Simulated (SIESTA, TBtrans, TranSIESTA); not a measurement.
# Transport through 7 atomic layers of GaSb(001), Sb-terminated, between Mo(100) leads (relaxed at zero bias, lead layers held), part 4 of 4

Which level of theory is enough for the transmission of 7 atomic layers of GaSb(001), Sb-terminated, between Mo(100) leads (relaxed at zero bias, lead layers held)? The current runs along the third cell vector; the first and last atoms are layers of the leads.

SIESTA 5.4.2, TranSIESTA 5.4.2 and TBtrans 5.4.2; PBE, numerical atomic orbitals (DZP), PseudoDojo norm-conserving files converted to PSML; other levels are named step by step (the session's first sound run).

So far, transmission at the Fermi level: step 6 (T(E) at 0 V) 0.244; step 8 (case basis SZP, periodic cell) 0.248; step 10 (LDA PseudoDojo norm-conserving, case functional LDA, periodic …) 0.247.

**12. Transmission at zero bias**

This step: PBE, numerical atomic orbitals (DZP), PseudoDojo norm-conserving files converted to PSML; Hamiltonian of the periodic cell between leads' self-energies (TBtrans 5.4.2).

The input, TBT.fdf:

```
TS.Voltage 0 eV
TBT.HS DEV.TSHS
%block TBT.k
  24 0 0 0.0
  0 24 0 0.0
  0 0 1 0.0
%endblock TBT.k
%block TBT.Contour.line
  from -0.62 eV to 0.62 eV
  delta 0.04 eV
  method mid-rule
%endblock TBT.Contour.line
TBT.T.Bulk true
TBT.DOS.Gf true
TBT.T.Eig 0
TBT.Elecs.Eta 0.0001 eV
%include DEV.fdf
```

Launch:

```console
> OMP_NUM_THREADS=1 mpirun -n 8 tbtrans TBT.fdf > dense.tbt0.out
```

Log:

```text
[set-up: chosen lines alone; mixer, timer, moment and ruler lines and repeats of a warning are left out throughout]
                           *  WELCOME TO TBtrans  *
reinit: Reading from file TBT.fdf
reinit: System Label: DEV
tbt: Number of transport k-points = 290
tbt: Electronic temperature (reference)             =  300.0000 K
tbt: No applied bias
tbt:           >> Electrodes <<
tbt: >> Left
tbt:   Chemical shift                               =    0.000000 eV
tbt:   Electronic temperature                       =  300.000000 K
[...]
Overlap          :  S(122,7608)|@R=2 = -0.528E-11
 Right principal cell is extending out with 128 elements:
    Atom 1 connects with atom 7
    Orbital 8 connects with orbital 122
    Hamiltonian value: |H(8,11522)|@R=-2 =  0.431E-06 eV
    Overlap          :  S(8,11522)|@R=-2 = -0.528E-11
Region (17): [A]-device
  [ 9 -- 25 ]
  [ 1 -- 8 ]
  [ 9 -- 14 ]
  [ 26 -- 33 ]
  [ 19 -- 25 ]
Region (3): [TRI] device region
tbt: [memory] sum of electrode and sparse: 19.086 MB
tbt: Estimated file size of DEV.TBT.nc: 21.381 MB
[...]
Currents (ensure entire Fermi function window):
Left -> Right, V [V] / I [A]:  0.00000     V /  0.00000     A
Left -> Right, V [V] / P [W]:  0.00000     V /  0.00000     W
```

Run time: 6.4 min. Hardware: 8 MPI ranks of Arm Neoverse V2, shared host; peak memory 0.5 GiB.

One spin. The transmission by energy, zero at the Fermi level:

| energy (eV) | transmission |
| --- | --- |
| -0.600 | 0.174 |
| -0.560 | 0.201 |
| -0.520 | 0.193 |
| -0.440 | 0.186 |
| -0.400 | 0.205 |
| -0.320 | 0.261 |
| -0.240 | 0.269 |
| -0.160 | 0.267 |
| -0.120 | 0.281 |
| -0.080 | 0.282 |
| -0.040 | 0.274 |
| 0.000 | 0.272 |
| 0.040 | 0.248 |
| 0.120 | 0.249 |
| 0.160 | 0.246 |
| 0.240 | 0.259 |
| 0.320 | 0.268 |
| 0.360 | 0.270 |
| 0.400 | 0.259 |
| 0.440 | 0.234 |
| 0.520 | 0.251 |
| 0.600 | 0.256 |

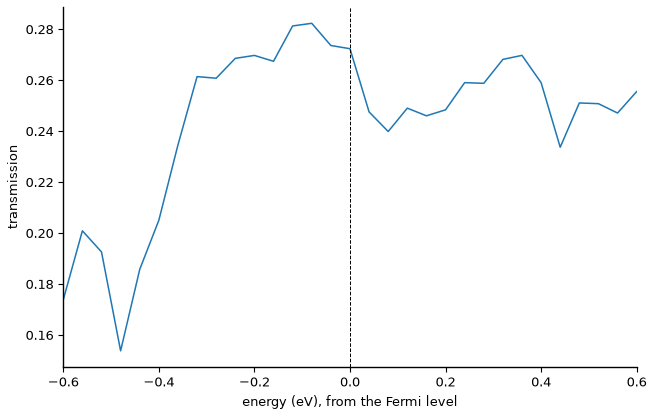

Transmission, plotted against energy.

The conductance is 0.265 G0, 7.3 % over that of the case periodic cell. Per area that is a resistance of 0.00973 Ω µm², or 8.97 fΩ m² once the contact resistance of the lead's 3.405 channels (thermal mean) is taken off.

**13. The ladder of levels**

This step: transmission of one junction over levels of basis, functional and code, with cost (SIESTA post-processed).

The levels are set side by side. They share one geometry, unless a row names other leads, so they differ by the settings that each row names.

Times from shared hosts; unsound rungs are left out. Ladder, by row:

| level | program | T at E_F, sum over listed spins | conductance (G0) | r.m.s. of T(E) from the first row | core-minutes, all zero-bias steps |
| --- | --- | --- | --- | --- | --- |
| periodic cell | TBtrans | 0.2435 | 0.2468 | 0 | 39.83 |
| basis SZP, periodic cell | TBtrans | 0.2477 | 0.253 | 0.01016 | 16.41 |
| functional LDA, periodic cell | TBtrans | 0.2475 | 0.2501 | 0.00988 | 36.71 |
| periodic cell, transverse k mesh 24×24 | TBtrans | 0.2724 | 0.2649 | 0.02285 | 74.85 |

1e-10 stands for smaller values and for energies where a level's lead has no channel. The transmission by energy, zero at the Fermi level:

| energy (eV) | periodic cell | basis SZP, periodic cell | functional LDA, periodic cell | periodic cell, transverse k mesh … |
| --- | --- | --- | --- | --- |
| -0.600 | 0.136 | 0.143 | 0.144 | 0.174 |
| -0.520 | 0.179 | 0.157 | 0.192 | 0.193 |
| -0.480 | 0.152 | 0.150 | 0.157 | 0.154 |
| -0.400 | 0.248 | 0.253 | 0.255 | 0.205 |
| -0.280 | 0.267 | 0.276 | 0.267 | 0.261 |
| -0.240 | 0.303 | 0.296 | 0.304 | 0.269 |
| -0.160 | 0.262 | 0.271 | 0.264 | 0.267 |
| -0.040 | 0.246 | 0.249 | 0.246 | 0.274 |
| 0.000 | 0.244 | 0.248 | 0.247 | 0.272 |
| 0.040 | 0.250 | 0.257 | 0.256 | 0.248 |
| 0.160 | 0.266 | 0.257 | 0.281 | 0.246 |
| 0.280 | 0.236 | 0.231 | 0.252 | 0.259 |
| 0.400 | 0.280 | 0.272 | 0.295 | 0.259 |
| 0.480 | 0.274 | 0.266 | 0.293 | 0.251 |
| 0.600 | 0.241 | 0.239 | 0.248 | 0.256 |

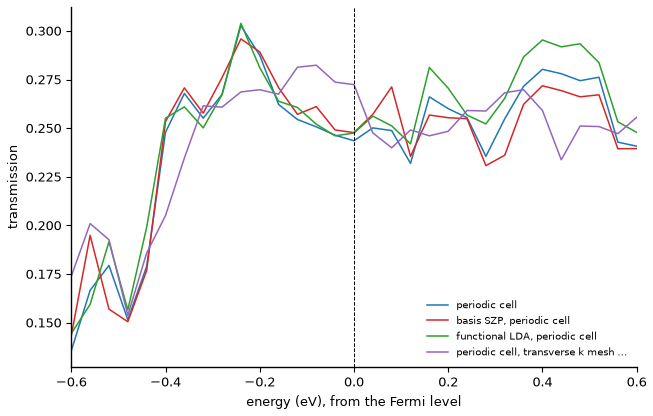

Transmission against energy.

**14. Results**

| Item | Value |
| --- | --- |
| conductance, periodic cell | 0.247 G₀ |
| conductance, basis SZP, periodic cell | 0.253 G₀ |
| conductance, functional LDA, periodic cell | 0.250 G₀ |
| conductance, periodic cell, transverse k mesh 24×24 | 0.265 G₀ |
| largest force component left on a free atom in the relaxation shown, at its settings | 0.0382 eV/Å |

**Reading.** The conductance is 0.247 G0 by periodic cell and spans 0.247 (periodic cell) to 0.265 G0 (periodic cell, transverse k mesh 24×24) over the 4 levels of the ladder counted here; side tests aren't counted. So the choice hardly matters here. In the case periodic cell the junction passes 7.4 % of what the lead's channels allow. Among rungs that give a conductance the cost spans 16 to 75 core-minutes on shared hosts, where costs within about 30 % count as alike and the number of cycles enters too; among the ladder's rungs the cheapest within 10 % of the conductance by periodic cell is basis SZP, periodic cell, a match at the Fermi level that need not hold over the whole curve. T(E) is not on one transverse mesh throughout (12×12 and 24×24), so differences between cases hold the meshes' errors too. The barrier is strained to the lead's lattice, with one termination and registry; semilocal functionals give it too small a gap. Of the session's 16 records, 4 are not shown: repeated electrode runs and relaxations, cycles of the same form as earlier ones, some side tests of settings, or summaries that rest on unsound runs.

[Logs are printed without paths, hosts, clocks, repeated set-up lines and the standing remarks that a program may print on its own settings, such as how far it seeks lower states.]

[Hosts, paths, dates, database ids (printed as entryN), source tags and the programs' standing remarks are cut or masked in the printed files.]

[The hand estimate by Mott's formula is printed only where it lies within 25 % of the full integral.]
